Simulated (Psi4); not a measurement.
# SnN2H4 (Sn(NH2)2): wB97X-V/def2-SVP (core potential)

What is the energy change on altering one bond length of SnN2H4 (Sn(NH2)2) at wB97X-V/def2-SVP (core potential)? 

Program for the calculation: Psi4 1.11.

### 1 The molecule

SnN2H4 has 7 atoms, charge 0, and is taken as a singlet. SMILES: `[NH2][Sn][NH2]`. The shape comes from GFN2-xTB, which is rough for such elements, and wasn't checked as a minimum. This is one conformer, not always the lowest.

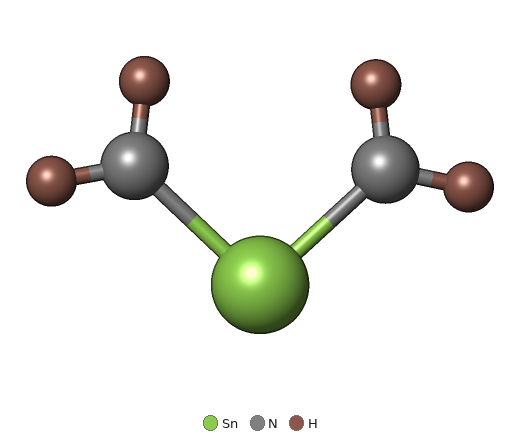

Viewed from a chosen angle; tin green, nitrogen grey, hydrogen brown.

### 2 The energy at wB97X-V/def2-SVP (core potential)

Input file job.py:

```python
import psi4

psi4.set_memory(1600000000)
psi4.set_num_threads(1)
psi4.set_output_file('run.log', False)

mol = psi4.geometry("""
0 1
Sn     0.006530     0.647270    -1.264570
N      1.498510    -0.012540    -0.035880
H      2.488560     0.042320    -0.220400
H      1.377620    -0.461000     0.860060
N     -1.497420     0.042250    -0.022460
H     -2.486630     0.156170    -0.187430
H     -1.387170    -0.414470     0.870670
symmetry c1
""")

options = {'basis': 'def2-SVP', 'reference': 'rks', 'puream': True, 'e_convergence': 1e-09, 'd_convergence': 1e-08, 'scf_type': 'pk', 'dft_radial_points': 99, 'dft_spherical_points': 590}
psi4.set_options(options)

E = psi4.energy('WB97X-V', molecule=mol)
print(f'total energy {E:.8f} hartree = {E * 27.211386:.5f} eV')
for k, v in sorted(psi4.core.scalar_variables().items()):
    print(f'{k:45s} {v:18.10f}')
```

Launch:

```bash
$ python job.py
```

run.log:

```text
irianni,

    h
    h
    h

    -----------------------------------------------------------------------

    Memory:     1.5 GiB
    Threads:    1
                ecpint, einsums, f̶o̶r̶t̶e̶, gauxc, gcp, g̶d̶m̶a̶, geometric, g̶p̶u̶_̶d̶f̶c̶c̶,
                i̶n̶t̶e̶g̶r̶a̶t̶o̶r̶x̶x̶, i̶p̶i̶, libefp, m̶d̶i̶, m̶p̶2̶d̶, m̶r̶c̶c̶, ooo,
                o̶p̶e̶n̶f̶e̶r̶m̶i̶o̶n̶p̶s̶i̶4̶, pcmsolver, p̶s̶i̶4̶f̶o̶c̶k̶c̶i̶, p̶s̶i̶x̶a̶s̶,
                p̶y̶e̶i̶n̶s̶u̶m̶s̶, r̶e̶s̶p̶, s̶i̶m̶i̶n̶t̶, s̶n̶s̶m̶p̶2̶,
                v̶2̶r̶d̶m̶_̶c̶a̶s̶s̶c̶f̶

   => Loading Basis Set <=

    Name: DEF2-SVP
    Role: ORBITAL
    Keyword: BASIS

    !!!  WARNING: ECP capability is in beta. Please check occupations closely.  !!!

         ---------------------------------------------------------
                                   SCF
                              RKS Reference
                        1 Threads,   1525 MiB Core
         ---------------------------------------------------------

  ==> Geometry <==

    Molecular point group: c1
    Full point group: C1

    Geometry (in Angstrom), charge = 0, multiplicity = 1:

       Center              X                  Y                   Z               Mass
    ------------   -----------------  -----------------  -----------------  -----------------
         SN           0.001326979579     0.138233339026    -0.270040823788   119.902201630000
         N            1.493306979579    -0.521576660974     0.958649176212    14.003074004430
         H            2.483356979579    -0.466716660974     0.774129176212     1.007825032230
         H            1.372416979579    -0.970036660974     1.854589176212     1.007825032230
         N           -1.502623020421    -0.466786660974     0.972069176212    14.003074004430
         H           -2.491833020421    -0.352866660974     0.807099176212     1.007825032230
         H           -1.392373020421    -0.923506660974     1.865199176212     1.007825032230

  Running in c1 symmetry.

  Rotational constants: A =      0.31015  B =      0.21285  C =      0.12623 [cm^-1]
  Rotational constants: A =   9298.13600  B =   6381.16049  C =   3784.17674 [MHz]
  Nuclear repulsion =  125.505342284395141

  Charge       = 0
  Multiplicity = 1
  Electrons    = 40
  Nalpha       = 20
  Nbeta        = 20

  ==> Algorithm <==

  SCF Algorithm Type is PK.
  DIIS enabled.
  MOM disabled.
  Fractional occupation disabled.
  Guess Type is SAD.
  Energy threshold   = 1.00e-09
  Density threshold  = 1.00e-08
  Integral threshold = 1.00e-12

  ==> Primary Basis <==

  Basis Set: DEF2-SVP
    Blend: DEF2-SVP
    Number of shells: 34
    Number of basis functions: 74
    Number of Cartesian functions: 78
    Spherical Harmonics?: true
    Max angular momentum: 2

  Core potential: DEF2-SVP
    Number of shells: 4
    Number of ECP primitives: 18
    Number of ECP core electrons: 28
    Max angular momentum: 3

  ==> DFT Potential <==

   => LibXC <=

    Version 7.1.2

   => Composite Functional: WB97X-V <=

    wB97X-V Hyb-GGA Exchange-Correlation Functional

    Deriv               =              1
    GGA                 =           TRUE
    Meta                =          FALSE

    Exchange Hybrid     =           TRUE
    MP2 Hybrid          =          FALSE

   => Exchange-Correlation Functionals <=

    1.0000   wB97X-V range-separated functional

   => Exact (HF) Exchange <=

    0.8330            HF,LR [omega = 0.3000]
    0.1670               HF

   => LibXC Density Thresholds  <==

    XC_HYB_GGA_XC_WB97X_V:  1.00E-14

   => VV10 Non-Local Parameters <=

    VV10 B              =     6.0000E+00
    VV10 C              =     1.0000E-02

   => Molecular Quadrature <=

    Radial Scheme          =       TREUTLER
    Pruning Scheme         =           NONE
    Nuclear Scheme         =       TREUTLER

    Blocking Scheme        =         OCTREE
    BS radius alpha        =              1
    Pruning alpha          =              1
    Radial Points          =             99
    Spherical Points       =            590
    Total Points           =         388589
    Total Blocks           =           2824
    Max Points             =            256
    Max Functions          =             73
    Weights Tolerance      =       1.00E-15

  ==> Integral Setup <==

  Using in-core PK algorithm.
   Calculation information:
      Number of atoms:                   7
      Number of AO shells:              34
      Number of primitives:             67
      Number of atomic orbitals:        78
      Number of basis functions:        74

      Integral cutoff                 1.00e-12
      Number of threads:                 1

  Performing in-core PK
  Using 11555100 doubles for integral storage.
  We computed 170521 shell quartets total.
  Whereas there are 177310 unique shell quartets.

  Computing range-separated integrals for PK
  We computed 170521 wK shell quartets total.
  Whereas there are 177310 wK unique shell quartets.

  ==> DiskJK: Disk-Based J/K Matrices <==

    J tasked:                  Yes
    K tasked:                  Yes
    wK tasked:                 Yes
    Omega:               3.000E-01
    Memory [MiB]:              470
    Schwarz Cutoff:          1E-12

  Cached 100.0% of DFT collocation blocks in 0.659 [GiB].

  Minimum eigenvalue in the overlap matrix is 2.6645413521E-02.
  Reciprocal condition number of the overlap matrix is 5.7057581422E-03.
    Using symmetric orthogonalization.

  ==> Pre-Iterations <==

  SCF Guess: Superposition of Atomic Densities via on-the-fly atomic UHF (no occupation information).

   -------------------------
    Irrep   Nso     Nmo
   -------------------------
     A         74      74
   -------------------------
    Total      74      74
   -------------------------

  ==> Iterations <==

                        Total Energy        Delta E     RMS |[F,P]|

   @RKS iter SAD:  -323.99775735919241   -3.23998e+02   0.00000e+00
   @RKS iter   1:  -325.68718364437098   -1.68943e+00   1.23727e-02 ADIIS/DIIS
   @RKS iter   2:  -325.64216912172054    4.50145e-02   1.30778e-02 ADIIS/DIIS
   @RKS iter   3:  -326.07817667057276   -4.36008e-01   8.80093e-04 ADIIS/DIIS
   @RKS iter   4:  -326.08053858686912   -2.36192e-03   2.54961e-04 ADIIS/DIIS
   @RKS iter   5:  -326.08078531589524   -2.46729e-04   6.41520e-05 DIIS
   @RKS iter   6:  -326.08080458034652   -1.92645e-05   3.09617e-05 DIIS
   @RKS iter   7:  -326.08080735258403   -2.77224e-06   8.10249e-06 DIIS
   @RKS iter   8:  -326.08080765544224   -3.02858e-07   1.16462e-06 DIIS
   @RKS iter   9:  -326.08080766845364   -1.30114e-08   2.52637e-07 DIIS
   @RKS iter  10:  -326.08080766912633   -6.72685e-10   7.11428e-08 DIIS
   @RKS iter  11:  -326.08080766920079   -7.44649e-11   1.99180e-08 DIIS
   @RKS iter  12:  -326.08080766920671   -5.91172e-12   3.72317e-09 DIIS
  Energy and wave function converged.

  ==> Post-Iterations <==

   Electrons on quadrature grid:
      Ntotal   =   40.0000010351 ; deviation = 1.035e-06

    Orbital Energies [Eh]
    ---------------------

    Doubly Occupied:

       1A    -14.379438     2A    -14.379363     3A     -5.179698
       4A     -3.531948     5A     -3.526292     6A     -3.521526
       7A     -1.116976     8A     -1.114501     9A     -1.112443
      10A     -1.108221    11A     -1.103854    12A     -0.926211
      13A     -0.906578    14A     -0.587027    15A     -0.564473
      16A     -0.550016    17A     -0.451274    18A     -0.357743
      19A     -0.329100    20A     -0.319984

    Virtual:

      21A      0.035844    22A      0.091308    23A      0.127522
      24A      0.192953    25A      0.218774    26A      0.220134
      27A      0.257663    28A      0.267986    29A      0.335121
      30A      0.385486    31A      0.398074    32A      0.446149
      33A      0.502477    34A      0.504649    35A      0.620502
      36A      0.710045    37A      0.756209    38A      0.756539
      39A      0.793747    40A      0.838220    41A      0.926160
      42A      0.948811    43A      0.950823    44A      1.024383
      45A      1.035513    46A      1.097740    47A      1.113898
      48A      1.121192    49A      1.426282    50A      1.426580
      51A      1.694741    52A      1.723970    53A      1.855802
      54A      1.864412    55A      1.906898    56A      1.955815
      57A      2.242741    58A      2.260905    59A      2.284839
      60A      2.295020    61A      2.615056    62A      2.618993
      63A      2.713786    64A      2.714585    65A      2.866157
      66A      2.874844    67A      3.205355    68A      3.228532
      69A      3.448461    70A      3.519488    71A     14.578934
      72A     15.204187    73A     15.519786    74A     52.110358

    Final Occupation by Irrep:
              A
    DOCC [    20 ]
    NA   [    20 ]
    NB   [    20 ]

  @RKS Final Energy:  -326.08080766920671

   => Energetics <=

    Nuclear Repulsion Energy =            125.5053422843951410
    One-Electron Energy =                -778.2596054209777776
    Two-Electron Energy =                 349.4597699800148689
    DFT Exchange-Correlation Energy =     -22.9419231001029296
    Empirical Dispersion Energy =           0.0000000000000000
    VV10 Nonlocal Energy =                  0.1556085874639961
    Total Energy =                       -326.0808076692067061

Computation Completed

Properties will be evaluated at   0.000000,   0.000000,   0.000000 [a0]

Properties computed using the SCF density matrix

 Multipole Moments:

 ------------------------------------------------------------------------------------
     Multipole            Electronic (a.u.)      Nuclear  (a.u.)        Total (a.u.)
 ------------------------------------------------------------------------------------

 L = 1.  Multiply by 2.5417464519 to convert [e a0] to [Debye]
 Dipole X            :          0.1199160           -0.1217944           -0.0018784
 Dipole Y            :         12.3106744          -12.4543089           -0.1436345
 Dipole Z            :        -24.0469716           24.3305017            0.2835302
 Magnitude           :                                                    0.3178424

 ------------------------------------------------------------------------------------

	total time  =         97 seconds =       1.62 minutes
```

On the terminal:

```text
total energy -326.08080767 hartree = -8873.11072 eV
CURRENT ENERGY                                   -326.0808076692
CURRENT REFERENCE ENERGY                         -326.0808076692
DD SOLVATION ENERGY                                 0.0000000000
DFT FUNCTIONAL TOTAL ENERGY                      -326.0808076692
DFT TOTAL ENERGY                                 -326.0808076692
DFT VV10 ENERGY                                     0.1556085875
DFT XC ENERGY                                     -22.9419231001
GRID ELECTRONS ALPHA                               20.0000005175
GRID ELECTRONS BETA                                20.0000005175
GRID ELECTRONS TOTAL                               40.0000010351
NUCLEAR REPULSION ENERGY                          125.5053422844
ONE-ELECTRON ENERGY                              -778.2596054210
PCM POLARIZATION ENERGY                             0.0000000000
PE ENERGY                                           0.0000000000
SCF ITERATION ENERGY                             -326.0808076692
SCF ITERATIONS                                     12.0000000000
SCF TOTAL ENERGY                                 -326.0808076692
TWO-ELECTRON ENERGY                               349.4597699800
XC GRID RADIAL POINTS                              99.0000000000
XC GRID SPHERICAL POINTS                          590.0000000000
XC GRID TOTAL POINTS                           388589.0000000000
```

Run time: 98 s. Hardware: 1 thread of Intel Xeon at 2.60GHz (Ice Lake), shared host; peak memory 1 GiB.

(Part 1 of 2 ends here.)
